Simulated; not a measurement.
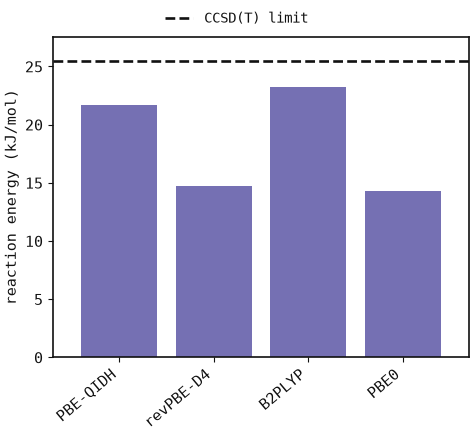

Electronic reaction energy of CH₅BClGa (B[CH](Cl)[GaH2]) + SiNH₅S (N[SiH2]S) → GaSiNH₆S (N[SiH](S)[GaH2]) + CH₄BCl (BCCl) (SMILES in brackets) at several levels (functionals in def2-TZVPP unless a basis is named), isolated molecules at PBE0-D4 triple-zeta geometries, minima by their frequencies, no zero-point or thermal terms. The line is frozen-core CCSD(T) at the basis limit (MP2 extrapolated from triple and quadruple zeta, plus CCSD(T) less MP2 in a smaller set). PBE-QIDH and B2PLYP hold a correlation term that converges slowly with the basis, so part of the distance to the limit is basis error. No dispersion term is added to PBE-QIDH, B2PLYP and PBE0.

### What range do the values span, the line included?

From 14.3 kJ/mol (PBE0) to 25.5 kJ/mol (CCSD(T) limit).

### Which level comes closest to the line (CCSD(T) limit), and which misses most?

Closest B2PLYP (23.2 kJ/mol), against 25.5 kJ/mol; farthest PBE0 (14.3 kJ/mol).

Known limits of this run: no scalar relativity up to krypton; outer-core shells are correlated without core-valence functions, which makes the correlated values less sure.
